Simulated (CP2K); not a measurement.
# PW6B95-D4/cc-pVDZ-DK (scZORA, lebedev grid 302, ngrids 5, radial grid 75) run of GeH4O2 (SMILES [OH][GeH2][OH])

What is the energy change on altering one bond length of GeH4O2 at PW6B95-D4/cc-pVDZ-DK (scZORA, lebedev grid 302, ngrids 5, radial grid 75)? 

The results are computed with CP2K 2026.2.

2 further runs of the same task are left out: 1 that didn't finish, 1 set aside as unsound or not needed.

### 1 The molecule

GeH4O2: 7 atoms, total charge 0, spin state singlet. SMILES: `[OH][GeH2][OH]`. The shape is that of a PBE0-D4/def2-TZVP optimisation. This is one conformer, not always the lowest.

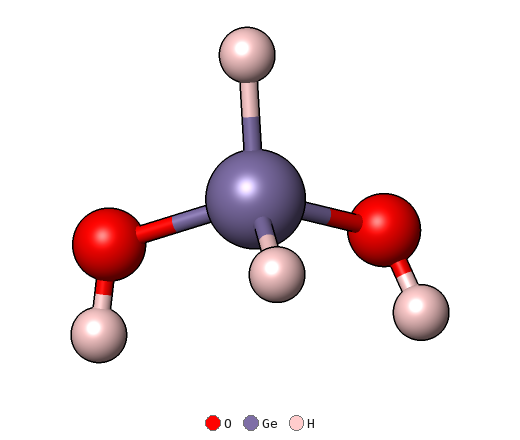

Viewed from a chosen angle; oxygen red, germanium purple, hydrogen pink.

### 2 Energy and forces at PW6B95-D4/cc-pVDZ-DK (scZORA, lebedev grid 302, ngrids 5, radial grid 75)

Input file gas.inp:

```
&FORCE_EVAL
    METHOD QS
    &DFT
        BASIS_SET_FILE_NAME ./cc_pvdz_dk.basis
        POTENTIAL_FILE_NAME POTENTIAL
        CHARGE 0
        MULTIPLICITY 1
        &QS
            METHOD GAPW
            EPS_DEFAULT 1.0E-10
        &END QS
        &MGRID
            CUTOFF 280
            REL_CUTOFF 40
            NGRIDS 5
        &END MGRID
        &POISSON
            PERIODIC NONE
            POISSON_SOLVER MULTIPOLE
        &END POISSON
        &SCF
            SCF_GUESS ATOMIC
            EPS_SCF 5.0E-07
            MAX_SCF 100
            ADDED_MOS 10
            &DIAGONALIZATION
                ALGORITHM STANDARD
            &END DIAGONALIZATION
            &MIXING
                METHOD DIRECT_P_MIXING
                ALPHA 0.4
            &END MIXING
        &END SCF
        &XC
            &XC_FUNCTIONAL
                &HYB_MGGA_XC_PW6B95
                &END HYB_MGGA_XC_PW6B95
            &END XC_FUNCTIONAL
            &HF
                FRACTION 0.28
                &SCREENING
                    EPS_SCHWARZ 1.0E-09
                    SCREEN_ON_INITIAL_P F
                &END SCREENING
                &INTERACTION_POTENTIAL
                    POTENTIAL_TYPE COULOMB
                &END INTERACTION_POTENTIAL
                &MEMORY
                    MAX_MEMORY 1050
                &END MEMORY
            &END HF
            &VDW_POTENTIAL
                POTENTIAL_TYPE PAIR_POTENTIAL
                &PAIR_POTENTIAL
                    TYPE DFTD4
                    REFERENCE_FUNCTIONAL PW6B95
                &END PAIR_POTENTIAL
            &END VDW_POTENTIAL
        &END XC
        &RELATIVISTIC
            METHOD ZORA
            ZORA_TYPE scMP
            TRANSFORMATION ATOM
            POTENTIAL FULL
        &END RELATIVISTIC
        &PRINT
            &MOMENTS
                PERIODIC F
                REFERENCE COM
                MAX_MOMENT 1
            &END MOMENTS
            &MO ON
                ENERGIES T
                OCCUPATION_NUMBERS T
                NDIGITS 6
                &EACH
                    QS_SCF 0
                &END EACH
                ADD_LAST NUMERIC
            &END MO
            &HIRSHFELD OFF
            &END HIRSHFELD
        &END PRINT
    &END DFT
    &SUBSYS
        &CELL
            ABC [angstrom] 10.3 9.6 9.9
            PERIODIC NONE
        &END CELL
        &COORD
            O      3.663350     4.221350     4.468500
            Ge     5.178150     5.014350     4.947700
            O      6.502050     3.838450     5.043000
            H      3.519750     4.218650     3.520300
            H      5.518050     6.097850     3.903300
            H      4.982150     5.500450     6.379700
            H      6.780250     3.502150     4.188600
        &END COORD
        &KIND O
            BASIS_SET cc-pVDZ-DK
            POTENTIAL ALL
            LEBEDEV_GRID 302
            RADIAL_GRID 75
        &END KIND
        &KIND Ge
            BASIS_SET cc-pVDZ-DK
            POTENTIAL ALL
            LEBEDEV_GRID 302
            RADIAL_GRID 75
        &END KIND
        &KIND H
            BASIS_SET cc-pVDZ-DK
            POTENTIAL ALL
            LEBEDEV_GRID 302
            RADIAL_GRID 75
        &END KIND
    &END SUBSYS
    &PRINT
        &FORCES ON
        &END FORCES
    &END PRINT
&END FORCE_EVAL

&GLOBAL
    PROJECT gas
    RUN_TYPE ENERGY_FORCE
    PRINT_LEVEL MEDIUM
&END GLOBAL
```

Run with:

```
OMP_NUM_THREADS=1 cp2k.psmp -i gas.inp -o gas.out
```

The program printed:

```text
CP2K| version string:                                       CP2K version 2026.2
 CP2K| Input file name                                                   gas.inp

 GLOBAL| Basis set file name                                  ./cc_pvdz_dk.basis
 GLOBAL| Potential file name                                           POTENTIAL
 GLOBAL| Coordinate file name                                      __STD_INPUT__
 GLOBAL| Method name                                                        CP2K
 GLOBAL| Project name                                                        gas
 GLOBAL| Run type                                                   ENERGY_FORCE
 GLOBAL| FFT library                                                       FFTW3
 GLOBAL| Diagonalization library                                       ScaLAPACK
 GLOBAL| Global print level                                               MEDIUM
 GLOBAL| Total number of message passing processes                             1
 GLOBAL| Number of threads for this process                                    1
 GLOBAL| CPU model name                                                  UNKNOWN

 CELL| Volume [angstrom^3]:                                           978.912000
 CELL| Vector a [angstrom]:      10.300     0.000     0.000   |a| =    10.300000
 CELL| Vector b [angstrom]:       0.000     9.600     0.000   |b| =     9.600000
 CELL| Vector c [angstrom]:       0.000     0.000     9.900   |c| =     9.900000
 CELL| Angle (b,c), alpha [degree]:                                    90.000000
 CELL| Angle (a,c), beta  [degree]:                                    90.000000
 CELL| Angle (a,b), gamma [degree]:                                    90.000000
 CELL| Numerically orthorhombic:                                             YES
 CELL| Periodicity                                                          NONE

 GENERATE|  Preliminary Number of Bonds generated:                             0
 GENERATE|  Achieved consistency in connectivity generation.

 PW_GRID| Information for grid number                                          1
 PW_GRID| Cutoff [a.u.]                                                     30.0
 PW_GRID| spherical cutoff:                                                   NO
 PW_GRID|   Bounds   1              0      49                Points:          50
 PW_GRID|   Bounds   2              0      49                Points:          50
 PW_GRID|   Bounds   3              0      49                Points:          50
 PW_GRID| Volume element (a.u.^3)  0.5285E-01     Volume (a.u.^3)      6606.0257
 PW_GRID| Grid span                                                    HALFSPACE

 DFT| Spin restricted Kohn-Sham (RKS) calculation                            RKS
 DFT| Multiplicity                                                             1
 DFT| Number of spin states                                                    1
 DFT| Charge                                                                   0
 DFT| Self-interaction correction (SIC)                                       NO
 DFT| Cutoffs: density                                              1.000000E-10
 DFT|          gradient                                             1.000000E-10
 DFT|          tau                                                  1.000000E-10
 DFT|          cutoff_smoothing_range                               0.000000E+00
 DFT| XC density smoothing                                                  NONE
 DFT| XC derivatives                                                          PW

 FUNCTIONAL| HYB_MGGA_XC_PW6B95:
 FUNCTIONAL| {scale=1.000, spin-unpolarized}

 vdW POTENTIAL|                                                   Pair Potential
 vdW POTENTIAL|          DFT-D4(Version 4.0)
 vdW POTENTIAL|          see
 vdW POTENTIAL|          E. Caldeweyher et al, PCCP 22: 8499 (2020)
 vdW POTENTIAL|          E. Caldeweyher et al, JCP 150: 154122 (2019)
 vdW POTENTIAL|          E. Caldeweyher et al, JCP 147: 034112 (2017)

 QS| Method:                                                                GAPW
 QS| Density plane wave grid type                        NON-SPHERICAL FULLSPACE
 QS| Number of grid levels:                                                    5
 QS| Density cutoff [a.u.]:                                                140.0
 QS| Multi grid cutoff [a.u.]: 1) grid level                               140.0
 QS|                           2) grid level                                46.7
 QS|                           3) grid level                                15.6
 QS|                           4) grid level                                 5.2
 QS|                           5) grid level                                 1.7
 QS| Grid level progression factor:                                          3.0
 QS| Relative density cutoff [a.u.]:                                        20.0
 QS| Interaction thresholds: eps_pgf_orb:                                1.0E-05
 QS|                         eps_filter_matrix:                          0.0E+00
 QS|                         eps_core_charge:                            1.0E-12
 QS|                         eps_rho_gspace:                             1.0E-10
 QS|                         eps_rho_rspace:                             1.0E-10
 QS|                         eps_gvg_rspace:                             1.0E-05
 QS|                         eps_ppl:                                    1.0E-02
 QS|                         eps_ppnl:                                   1.0E-07
 QS| GAPW|      One center basis from orbital basis primitives
[... 201 lines left out ...]
  Step     Update method      Time    Convergence         Total energy    Change
[... 1 line left out ...]
  Decoupling Energy:                                              -0.0000026015
[... 2 lines left out ...]
  Decoupling Energy:                                               0.0001493852
[... 1 line left out ...]
  Decoupling Energy:                                               0.0001913271
[... 1 line left out ...]
  Decoupling Energy:                                               0.0002179527
[... 1 line left out ...]
  Decoupling Energy:                                               0.0002317949
[... 1 line left out ...]
  Decoupling Energy:                                               0.0002388956
[... 1 line left out ...]
  Decoupling Energy:                                               0.0002425519
[... 1 line left out ...]
  Decoupling Energy:                                               0.0002461029
[... 1 line left out ...]
  Decoupling Energy:                                               0.0002459635
[... 1 line left out ...]
  Decoupling Energy:                                               0.0002461675
[... 1 line left out ...]
  Decoupling Energy:                                               0.0002461529
[... 1 line left out ...]
  Decoupling Energy:                                               0.0002461277
[... 1 line left out ...]
  Decoupling Energy:                                               0.0002461386
[... 1 line left out ...]
  Decoupling Energy:                                               0.0002461365
[... 1 line left out ...]
  Decoupling Energy:                                               0.0002461367
[... 2 lines left out ...]
  *** SCF run converged in    15 steps ***

  Electronic density on regular grids:        -32.8023065839       19.1976934161
  Core density on regular grids:               52.0000000000       -0.0000000000
  Hard and soft densities (Lebedev):          -62.6060133633      -43.4083276912
  Total Rho_soft + Rho1_hard - Rho1_soft      -51.9999922561
  Total charge density (r-space):               0.0000077439
  Total Rho_soft + Rho0_soft (g-space):         0.0000076455

  Overlap energy of the core charge distribution:               0.00001339684457
  Self energy of the core charge distribution:               -686.39744513649464
  Core Hamiltonian energy:                                  -1738.19826597523479
  Hartree energy:                                             158.81689283804118
  Exchange-correlation energy:                                -17.31913051627134
  Hartree-Fock Exchange energy:                               -27.03144691323117
  Dispersion energy:                                           -0.00325722198496

  GAPW| Exc from hard and soft atomic rho1:                   -55.91066295646012
  GAPW| local Eh = 1 center integrals:                        116.32780002829426

  Total energy:                                             -2249.71550245649723

 MO| EIGENVALUES AND OCCUPATION NUMBERS
 MO|
 MO|  Index      Eigenvalue [a.u.]        Eigenvalue [eV]             Occupation
 MO|      1            -403.687369          -10984.891959               2.000000
 MO|      2             -51.161888           -1392.185785               2.000000
 MO|      3             -44.820285           -1219.621990               2.000000
[... 32 lines of this table left out ...]
 MO|     36               0.367202               9.992069               0.000000
 MO| Sum:                                                              52.000000
 MO| E(Fermi):           -0.312465 a.u.         -8.502612 eV
 MO| Band gap:            0.343737 a.u.          9.353561 eV

 !-----------------------------------------------------------------------------!
                     Mulliken Population Analysis

 #  Atom  Element  Kind  Atomic population                           Net charge
       1     O        1          8.403997                             -0.403997
       2     Ge       2         31.334126                              0.665874
       3     O        1          8.400732                             -0.400732
       4     H        3          0.839593                              0.160407
       5     H        3          1.115947                             -0.115947
       6     H        3          1.066339                             -0.066339
       7     H        3          0.839266                              0.160734
 # Total charge                             52.000000                 -0.000000

 !-----------------------------------------------------------------------------!

 ELECTRIC/MAGNETIC MOMENTS
  Reference Point [Bohr]              9.73370831      8.91501735      9.21145842
  Charges
    Electronic=    -52.00000000    Core=    52.00000000    Total=    -0.00000000
  Dipoles are based on the traditional operator.
  Dipole moment [Debye]
    X=  0.3214107E+00 Y=  0.8636431E+00 Z= -0.2417802E+01  Total=      2.5874602
  Decoupling Energy:                                               0.0002461366

 ENERGY| Total FORCE_EVAL ( QS ) energy [hartree]          -2249.715502456485865

 FORCES| Atomic forces [hartree/bohr]
 FORCES|   Atom     x               y               z               |f|
 FORCES|      1 -3.87816857E-03 -2.58763481E-03  4.83079715E-03   6.71361650E-03
 FORCES|      2  9.32939305E-04  6.20602490E-03 -1.05070663E-03   6.36310500E-03
 FORCES|      3 -3.70617800E-03 -4.31709236E-03  1.34913333E-02   1.46420325E-02
[... 4 lines of this table left out ...]
 FORCES| Sum    -6.08253002E-03 -3.69217505E-03  8.80718208E-03
 FORCES| Total atomic force                                       1.13223577E-02

 MEMORY| Estimated peak process memory [MiB]                                 628

 -------------------------------------------------------------------------------
 ----                             MULTIGRID INFO                            ----
 -------------------------------------------------------------------------------
 count for grid        1:         136271          cutoff [a.u.]          140.00
 count for grid        2:           7152          cutoff [a.u.]           46.67
 count for grid        3:           3777          cutoff [a.u.]           15.56
 count for grid        4:            697          cutoff [a.u.]            5.19
 count for grid        5:             20          cutoff [a.u.]            1.73
 total gridlevel count  :         147917

 -------------------------------------------------------------------------------
 -                                                                             -
 -                                T I M I N G                                  -
 -                                                                             -
 -------------------------------------------------------------------------------
 SUBROUTINE                       CALLS  ASD         SELF TIME        TOTAL TIME
                                MAXIMUM       AVERAGE  MAXIMUM  AVERAGE  MAXIMUM
 CP2K                                 1  1.0    0.014    0.014  221.264  221.264
 qs_forces                            1  2.0    0.000    0.000  220.937  220.937
 rebuild_ks_matrix                   16  6.8    0.000    0.000  217.771  217.771
 qs_ks_build_kohn_sham_matrix        16  7.8    0.003    0.003  217.771  217.771
 hfx_ks_matrix                       16  8.8    0.000    0.000  188.251  188.251
 qs_ks_update_qs_env_forces           1  3.0    0.000    0.000  172.074  172.074
 derivatives_four_center              1  7.0    0.000    0.000  170.151  170.151
 derivatives_four_center_main         1  8.0    0.000    0.000  170.150  170.150
 derivatives_four_center_bin          1  9.0  170.150  170.150  170.150  170.150
 qs_energies                          1  3.0    0.000    0.000   48.855   48.855
 scf_env_do_scf                       1  4.0    0.000    0.000   48.592   48.592
 scf_env_do_scf_inner_loop           15  5.0    0.001    0.001   48.592   48.592
 qs_ks_update_qs_env                 15  6.0    0.000    0.000   45.699   45.699
 integrate_four_center               16  9.8    0.004    0.004   18.099   18.099
 integrate_four_center_main          16 10.8    0.002    0.002   16.044   16.044
 -------------------------------------------------------------------------------

 -------------------------------------------------------------------------------
```

Run time: 3.7 min. Hardware: 1 thread of Arm Neoverse V1, shared host; peak memory 0.64 GiB.

(Part 1 of 2 ends here.)
